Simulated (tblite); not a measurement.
## Run report: C$_{3}$H$_{10}$F$_{2}$N$_{2}$Si$_{2}$, geometry relaxation (part 1 of 4)

The run: geometry relaxation of C$_{3}$H$_{10}$F$_{2}$N$_{2}$Si$_{2}$. Method and program: GFN2-xTB geometry optimisation, gas phase (tblite 0.8.0).

It belongs to a series of runs on one base structure; here: H on C replaced by CH=NMe.

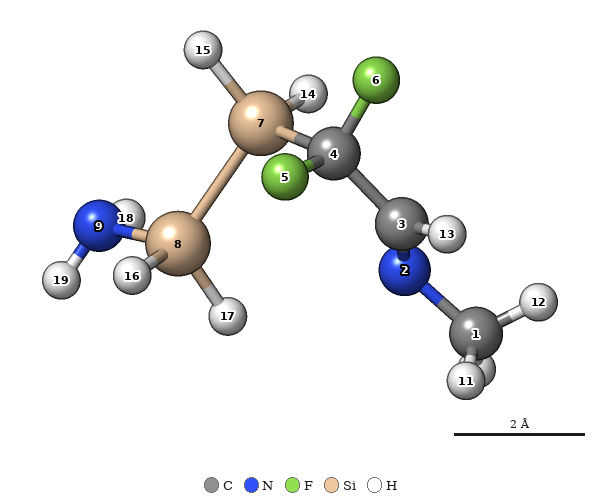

Fig. 1: The starting structure (ball-and-stick view, seen at a tilt; atoms are numbered from 1 in the order of the input).

Input:
```
{"job": {"kind": "relax", "xc": "GFN2-xTB", "basis": "xTB"}, "charge": 0, "multiplicity": 1}
C      1.613200    -1.471600     2.191900
N      0.922200    -0.964900     0.987200
C      1.753000    -0.502700     0.114700
C      1.311700     0.097600    -1.225100
F      1.678900     1.407900    -1.247900
F      2.052800    -0.494700    -2.211800
Si    -0.461300    -0.027600    -1.715200
Si    -1.658500     1.206900    -0.178400
N     -3.322800     1.337000    -0.545500
H      0.854900    -1.884200     2.882700
H      2.125600    -0.663800     2.714600
H      2.308100    -2.271200     1.948300
H      2.830300    -0.485700     0.298800
H     -0.958000    -1.442000    -1.759900
H     -0.692600     0.527300    -3.083100
H     -1.170700     2.594800    -0.085200
H     -1.652400     0.629100     1.181700
H     -3.785800     0.436600    -0.401600
H     -3.758700     1.980400     0.126300
```

The first line tells a small driver script what to run in tblite; the rest is the geometry in Å.

Command:
```bash
OMP_NUM_THREADS=1 python <driver script> task.json out
```

Log:
```
step      E/eV     max force
  0    -823.04059    3.150
  1    -823.25394    2.237
  2    -823.32982    0.804
  3    -823.37636    0.494
  4    -823.43134    0.469
  5    -823.46381    0.539
  6    -823.50010    0.565
  7    -823.53069    0.421
  8    -823.55630    0.336
  9    -823.57149    0.259
 10    -823.58208    0.242
 11    -823.59114    0.272
 12    -823.59974    0.263
 13    -823.60653    0.165
 14    -823.61130    0.132
 15    -823.61518    0.124
 16    -823.61900    0.132
 17    -823.62263    0.129
 18    -823.62560    0.112
 19    -823.62817    0.110
 20    -823.63111    0.134
 21    -823.63493    0.150
 22    -823.63926    0.152
 23    -823.64344    0.169
 24    -823.64753    0.198
 25    -823.65212    0.217
 26    -823.65741    0.195
 27    -823.66275    0.165
 28    -823.66738    0.154
 29    -823.67156    0.160
 30    -823.67598    0.202
 31    -823.68046    0.204
 32    -823.68469    0.154
 33    -823.68839    0.141
 34    -823.69134    0.137
 35    -823.69366    0.099
 36    -823.69557    0.101
 37    -823.69735    0.091
 38    -823.69937    0.109
 39    -823.70167    0.102
 40    -823.70371    0.113
 41    -823.70505    0.089
 42    -823.70586    0.066
 43    -823.70651    0.065
 44    -823.70740    0.087
 45    -823.70870    0.125
 46    -823.71013    0.115
 47    -823.71131    0.082
 48    -823.71205    0.072
 49    -823.71268    0.068
 50    -823.71363    0.089
 51    -823.71536    0.142
 52    -823.71823    0.179
 53    -823.72152    0.183
 54    -823.72427    0.143
 55    -823.72603    0.160
 56    -823.72828    0.147
 57    -823.73117    0.175
 58    -823.73536    0.128
 59    -823.73688    0.106
 60    -823.73841    0.104
 61    -823.73968    0.114
 62    -823.74121    0.159
 63    -823.74294    0.149
 64    -823.74445    0.112
 65    -823.74614    0.112
 66    -823.74796    0.106
 67    -823.74955    0.104
 68    -823.75079    0.109
 69    -823.75194    0.129
 70    -823.75310    0.088
 71    -823.75441    0.074
 72    -823.75558    0.080
 73    -823.75644    0.090
 74    -823.75734    0.073
 75    -823.75804    0.061
 76    -823.75847    0.040
 77    -823.75870    0.033
 78    -823.75888    0.033
 79    -823.75908    0.034
 80    -823.75928    0.034
 81    -823.75946    0.033
 82    -823.75964    0.032
 83    -823.75989    0.041
 84    -823.76028    0.054
 85    -823.76076    0.053
 86    -823.76116    0.044
 87    -823.76141    0.049
 88    -823.76162    0.039
 89    -823.76190    0.047
 90    -823.76234    0.051
 91    -823.76282    0.037
 92    -823.76307    0.046
 93    -823.76327    0.038
 94    -823.76353    0.041
 95    -823.76387    0.050
 96    -823.76423    0.053
 97    -823.76450    0.047
 98    -823.76471    0.041
 99    -823.76493    0.039
100    -823.76526    0.045
101    -823.76557    0.040
102    -823.76577    0.034
103    -823.76592    0.036
104    -823.76612    0.043
105    -823.76642    0.059
106    -823.76681    0.064
107    -823.76719    0.053
108    -823.76747    0.061
109    -823.76773    0.047
110    -823.76796    0.031
111    -823.76820    0.036
112    -823.76836    0.039
113    -823.76863    0.047
114    -823.76891    0.040
115    -823.76920    0.025
116    -823.76940    0.026
117    -823.76949    0.029
118    -823.76959    0.024
119    -823.76973    0.021
120    -823.76993    0.027
121    -823.77015    0.029
122    -823.77035    0.035
123    -823.77048    0.029
124    -823.77060    0.023
125    -823.77073    0.026
126    -823.77090    0.030
127    -823.77110    0.039
128    -823.77136    0.035
129    -823.77169    0.048
130    -823.77213    0.052
131    -823.77258    0.042
132    -823.77290    0.067
133    -823.77307    0.032
134    -823.77321    0.031
135    -823.77335    0.029
136    -823.77354    0.032
137    -823.77370    0.038
138    -823.77388    0.046
139    -823.77401    0.039
140    -823.77410    0.029
141    -823.77419    0.023
142    -823.77429    0.025
143    -823.77440    0.021
144    -823.77445    0.017
145    -823.77449    0.014
146    -823.77452    0.013
147    -823.77455    0.011
148    -823.77457    0.009
```

Trajectory as extended XYZ (Å, eV, eV/Å), 43 of the 149 frames kept, from step=0 to step=148:
```
19
Properties=species:S:1:pos:R:3:forces:R:3 step=0 energy=-823.04059
C     1.6132   -1.4716    2.1919   -1.3190  -0.0070   0.0150
N     0.9222   -0.9649    0.9872    2.4320   0.5120  -0.9420
C     1.7530   -0.5027    0.1147   -1.5970  -0.2420   0.6130
C     1.3117    0.0976   -1.2251    1.1610  -0.8260   1.0810
F     1.6789    1.4079   -1.2479    0.3000   0.4060   0.0670
F     2.0528   -0.4947   -2.2118    0.5400  -0.1060  -0.1070
Si   -0.4613   -0.0276   -1.7152   -3.1180  -0.2460  -0.3740
Si   -1.6585    1.2069   -0.1784    1.1680   0.0370   0.5300
N    -3.3228    1.3370   -0.5455   -1.1980  -0.0740   0.4820
H     0.8549   -1.8842    2.8827    0.2060   0.2070  -0.3960
H     2.1256   -0.6638    2.7146    0.0760  -0.0290  -0.1260
H     2.3081   -2.2712    1.9483    0.1130   0.0730  -0.0890
H     2.8303   -0.4857    0.2988    0.0280   0.0090  -0.1680
H    -0.9580   -1.4420   -1.7599    0.5520   0.3910  -0.0510
H    -0.6926    0.5273   -3.0831    0.4590  -0.2510   0.3190
H    -1.1707    2.5948   -0.0852   -0.0900  -0.0590   0.0370
H    -1.6524    0.6291    1.1817    0.3780   0.0410   0.0760
H    -3.7858    0.4366   -0.4016   -0.0490   0.4370  -0.3460
H    -3.7587    1.9804    0.1263   -0.0420  -0.2720  -0.6190
19
Properties=species:S:1:pos:R:3:forces:R:3 step=4 energy=-823.43134
C     1.5877   -1.4684    2.1843   -0.1450  -0.0160   0.0480
N     0.9816   -0.9622    0.9758   -0.1750  -0.0040  -0.0310
C     1.7613   -0.4942    0.1127   -0.1860   0.0100  -0.3260
C     1.3025    0.0662   -1.2130    0.0820   0.0480   0.0200
F     1.6938    1.4026   -1.2342   -0.1860  -0.2330   0.0330
F     2.0892   -0.5003   -2.1962   -0.1390  -0.0150   0.1610
Si   -0.5949   -0.0291   -1.7155    0.3640   0.0530   0.1680
Si   -1.6434    1.2217   -0.1328   -0.0200   0.0490   0.2740
N    -3.3259    1.3311   -0.5238   -0.2980  -0.0250   0.2340
H     0.8358   -1.8753    2.8598   -0.1360   0.0830  -0.2020
H     2.1237   -0.6754    2.7014    0.0580   0.1070   0.0910
H     2.3032   -2.2527    1.9486    0.1100  -0.1380  -0.0070
H     2.8383   -0.4802    0.2764    0.3360   0.1190  -0.1990
H    -0.9224   -1.4444   -1.7679    0.0820  -0.2580  -0.0710
H    -0.6554    0.5100   -3.0747    0.1430  -0.0610  -0.0940
H    -1.1741    2.6008   -0.0799    0.0090   0.1600   0.0650
H    -1.6092    0.6294    1.2019    0.3430  -0.0310   0.3180
H    -3.8117    0.4465   -0.4282   -0.0620   0.1600  -0.2140
H    -3.7899    1.9833    0.0978   -0.1820  -0.0070  -0.2660
19
Properties=species:S:1:pos:R:3:forces:R:3 step=7 energy=-823.53069
C     1.5784   -1.4652    2.1773    0.0160   0.0240  -0.0670
N     0.9927   -0.9586    0.9576    0.0080  -0.0550   0.1220
C     1.7707   -0.4968    0.0921    0.1100  -0.0610   0.0210
C     1.2822    0.0530   -1.2167    0.2570  -0.0750   0.1930
F     1.6787    1.3743   -1.2200   -0.1520   0.3260  -0.0930
F     2.0975   -0.5103   -2.1690   -0.1840  -0.1170  -0.3000
Si   -0.6210   -0.0269   -1.6900    0.3790  -0.1810   0.0240
Si   -1.6548    1.2390   -0.0657    0.0840  -0.1500  -0.0590
N    -3.3310    1.3257   -0.4872   -0.0250   0.0460   0.0730
H     0.7932   -1.8607    2.8205    0.0150   0.0500  -0.0970
H     2.1233   -0.6755    2.7014   -0.1090   0.0110   0.0490
H     2.3048   -2.2506    1.9519   -0.0810  -0.0700   0.0480
H     2.8718   -0.4598    0.2274   -0.2930   0.0220  -0.1540
H    -0.8849   -1.4780   -1.7839    0.0490   0.1700  -0.0060
H    -0.6082    0.4869   -3.0781    0.0200  -0.0980   0.1790
H    -1.1767    2.6272   -0.0652   -0.0960  -0.0290   0.0980
H    -1.5268    0.6268    1.2632    0.1850   0.0910   0.1490
H    -3.8488    0.4607   -0.4757   -0.0110  -0.0150  -0.1150
H    -3.8509    1.9981    0.0526   -0.1720   0.1110  -0.0660
19
Properties=species:S:1:pos:R:3:forces:R:3 step=11 energy=-823.59114
C     1.5762   -1.4636    2.1715   -0.0650  -0.0230   0.0280
N     1.0040   -0.9599    0.9526    0.0020   0.0390  -0.1060
C     1.7820   -0.5033    0.0847   -0.0240   0.0890  -0.1120
C     1.2977    0.0485   -1.2120   -0.0940   0.0950  -0.1290
F     1.6496    1.3918   -1.2281    0.0540  -0.1000  -0.0860
F     2.0720   -0.5248   -2.1961   -0.0570   0.1290  -0.0390
Si   -0.5853   -0.0442   -1.6626   -0.1310   0.0780   0.1270
Si   -1.6522    1.2246   -0.0380   -0.0240  -0.0400   0.0130
N    -3.3331    1.3268   -0.4510    0.0170  -0.0300   0.0290
H     0.7700   -1.8475    2.7888   -0.0440  -0.0390   0.0690
H     2.1050   -0.6746    2.7092   -0.0250   0.0150   0.0410
H     2.2922   -2.2604    1.9627    0.0010  -0.0520   0.0400
H     2.8676   -0.4507    0.1867    0.2360  -0.0750   0.1130
H    -0.8565   -1.4779   -1.7920    0.0150  -0.0780   0.0400
H    -0.5776    0.4592   -3.0492    0.0150  -0.0080   0.0920
H    -1.1982    2.6280   -0.0392   -0.1010  -0.1320   0.0600
H    -1.4529    0.6464    1.3122    0.0450   0.1220  -0.0770
H    -3.8659    0.4722   -0.5212    0.0710   0.0510  -0.0450
H    -3.9044    2.0186    0.0135    0.1080  -0.0420  -0.0560
19
Properties=species:S:1:pos:R:3:forces:R:3 step=14 energy=-823.61130
C     1.5678   -1.4650    2.1697   -0.0640   0.0170  -0.0530
N     1.0154   -0.9561    0.9389   -0.0350   0.0330  -0.0240
C     1.7943   -0.4951    0.0728    0.0890  -0.0430  -0.0320
C     1.2943    0.0565   -1.2243    0.0520  -0.0100   0.1020
F     1.6465    1.3949   -1.2461    0.0500   0.0080  -0.0820
F     2.0530   -0.5141   -2.2209   -0.0650   0.0890  -0.0210
Si   -0.5943   -0.0475   -1.6359    0.0370  -0.0730  -0.0020
Si   -1.6535    1.2111   -0.0258   -0.0510   0.0470   0.0830
N    -3.3266    1.3231   -0.4337   -0.0620  -0.0370  -0.0890
H     0.7551   -1.8468    2.7839   -0.0360   0.0060  -0.0340
H     2.0894   -0.6758    2.7158   -0.0130  -0.0090   0.0050
H     2.2819   -2.2683    1.9744   -0.0030  -0.0020   0.0200
H     2.8861   -0.4589    0.1840    0.0410  -0.0130   0.0110
H    -0.8407   -1.4825   -1.7880   -0.0210  -0.1060   0.0750
H    -0.5631    0.4455   -3.0192   -0.0580   0.0680  -0.0350
H    -1.2236    2.6090   -0.0183    0.0060   0.1020   0.0090
H    -1.4144    0.6740    1.3228    0.0150  -0.0170   0.0880
H    -3.8645    0.4806   -0.5480   -0.0020  -0.0610  -0.0370
H    -3.9131    2.0245   -0.0093    0.1170   0.0030   0.0150
19
Properties=species:S:1:pos:R:3:forces:R:3 step=18 energy=-823.62560
C     1.5521   -1.4637    2.1606    0.0230  -0.0040   0.0210
N     1.0235   -0.9467    0.9233    0.0660  -0.0040   0.0010
C     1.8186   -0.4975    0.0633   -0.0160   0.0340   0.0200
C     1.3013    0.0645   -1.2215    0.0070   0.0210  -0.0900
F     1.6540    1.4011   -1.2729   -0.0010   0.0270   0.0870
F     2.0265   -0.4922   -2.2478    0.0430  -0.0830  -0.0270
Si   -0.5931   -0.0635   -1.6139    0.0000   0.0160   0.0290
Si   -1.6597    1.2090   -0.0036    0.0930  -0.0040  -0.0310
N    -3.3264    1.3117   -0.4407    0.1020  -0.0140  -0.0390
H     0.7340   -1.8438    2.7691   -0.0720   0.0240  -0.0820
H     2.0713   -0.6803    2.7191   -0.0330   0.0050  -0.0210
H     2.2691   -2.2711    1.9860   -0.0340   0.0260  -0.0370
H     2.9100   -0.4698    0.1842    0.0010  -0.0250  -0.0270
H    -0.8327   -1.5065   -1.7661    0.0130   0.0270   0.0750
H    -0.5671    0.4485   -2.9984   -0.0740  -0.0100   0.0760
H    -1.2433    2.6160   -0.0003   -0.0150   0.0240  -0.0040
H    -1.3847    0.6918    1.3506   -0.0660  -0.0040   0.0300
H    -3.8659    0.4731   -0.5759   -0.0270   0.0050   0.0160
H    -3.8972    2.0287   -0.0227   -0.0120  -0.0620   0.0020
19
Properties=species:S:1:pos:R:3:forces:R:3 step=21 energy=-823.63493
C     1.5440   -1.4627    2.1568   -0.0640   0.0230  -0.0500
N     1.0348   -0.9408    0.9162   -0.1010   0.0470  -0.0750
C     1.8327   -0.4937    0.0591   -0.0090   0.0220  -0.1480
C     1.3118    0.0722   -1.2294    0.0020  -0.0430   0.0190
F     1.6625    1.4111   -1.2758    0.0000  -0.0960   0.0350
F     2.0178   -0.4901   -2.2689    0.0570   0.0120   0.0960
Si   -0.5883   -0.0723   -1.5993    0.0500   0.0590   0.0830
Si   -1.6468    1.2086    0.0007   -0.0190   0.0170   0.0650
N    -3.3114    1.3013   -0.4596   -0.0230  -0.0030   0.0580
H     0.7117   -1.8387    2.7474   -0.0570   0.0080  -0.0410
H     2.0556   -0.6815    2.7181    0.0210   0.0630   0.0680
H     2.2568   -2.2688    1.9854    0.0550  -0.0770  -0.0200
H     2.9223   -0.4827    0.1842    0.0530   0.0180  -0.0600
H    -0.8308   -1.5157   -1.7337    0.0320   0.0290   0.0500
H    -0.5926    0.4543   -2.9752   -0.0580  -0.0350   0.0150
H    -1.2555    2.6267    0.0067   -0.0070  -0.0550  -0.0060
H    -1.3915    0.6997    1.3680   -0.0640   0.0340  -0.0560
H    -3.8658    0.4667   -0.5839    0.1110   0.0770   0.0220
H    -3.8772    2.0158   -0.0245    0.0210  -0.1000  -0.0550
19
Properties=species:S:1:pos:R:3:forces:R:3 step=25 energy=-823.65212
C     1.5168   -1.4533    2.1330    0.0110   0.0100  -0.0140
N     1.0480   -0.9166    0.8812    0.0550  -0.0070   0.0370
C     1.8641   -0.4931    0.0286    0.0070  -0.0960   0.1100
C     1.3305    0.0737   -1.2435    0.0240   0.0050  -0.0190
F     1.6754    1.4108   -1.2759    0.0480   0.0400  -0.0760
F     2.0182   -0.4862   -2.2912    0.0910   0.0400  -0.0390
Si   -0.5724   -0.0796   -1.5429   -0.0180   0.0020  -0.0110
Si   -1.6315    1.2119    0.0378   -0.0400  -0.0040  -0.0330
N    -3.2798    1.2812   -0.4709   -0.0260   0.0390   0.0310
H     0.6490   -1.8208    2.6806    0.0680   0.0020  -0.0080
H     2.0178   -0.6788    2.7258   -0.0940  -0.0850  -0.0730
H     2.2322   -2.2718    1.9832   -0.1120   0.1130  -0.0010
H     2.9565   -0.4989    0.1512   -0.0470  -0.0110  -0.0510
H    -0.8059   -1.5269   -1.6598    0.0270   0.0450   0.0410
H    -0.6444    0.4455   -2.9188   -0.0290  -0.0600   0.0120
H    -1.2836    2.6375    0.0266    0.0540  -0.0040   0.0120
H    -1.3961    0.7271    1.4088   -0.0450  -0.0010   0.0610
H    -3.8454    0.4626   -0.6121    0.1120  -0.1830  -0.0320
H    -3.8590    1.9851   -0.0494   -0.0870   0.1550   0.0520
19
Properties=species:S:1:pos:R:3:forces:R:3 step=28 energy=-823.66738
C     1.4849   -1.4421    2.1057   -0.0350  -0.0400   0.0800
N     1.0600   -0.8926    0.8518    0.0260  -0.0320  -0.0010
C     1.8953   -0.5045    0.0035   -0.0370   0.1160  -0.0220
C     1.3565    0.0755   -1.2577    0.0160   0.0820  -0.1290
F     1.6980    1.4130   -1.2919    0.0510   0.0630  -0.0190
F     2.0351   -0.4708   -2.3165    0.0460  -0.0120  -0.0810
Si   -0.5540   -0.0835   -1.4872   -0.0010   0.0100  -0.0620
Si   -1.6260    1.2149    0.0701    0.0170   0.0310   0.0050
N    -3.2606    1.2684   -0.4732   -0.0340   0.0200   0.0220
H     0.5993   -1.8051    2.6173   -0.0740  -0.0670   0.0950
H     1.9667   -0.6851    2.7264   -0.0110   0.0730  -0.0110
H     2.1942   -2.2625    1.9797    0.0240  -0.0170  -0.0550
H     2.9855   -0.5184    0.1116    0.0210  -0.1060   0.0440
H    -0.7779   -1.5292   -1.5770    0.0050  -0.0490   0.0310
H    -0.7049    0.4254   -2.8624    0.0150  -0.0620  -0.0130
H    -1.3006    2.6426    0.0480    0.0970   0.0540   0.0220
H    -1.4159    0.7564    1.4528   -0.0370  -0.0220   0.0800
H    -3.7943    0.4318   -0.6414    0.0330  -0.0160   0.0280
H    -3.8511    1.9748   -0.0669   -0.1220  -0.0260  -0.0140
```

Time and hardware: the GFN2-xTB geometry optimisation behind this (19 atoms in its input) took 1.2 s of wall time on one thread of Arm Neoverse V2, with a peak memory of 0.18 GiB. The host was shared with other jobs.
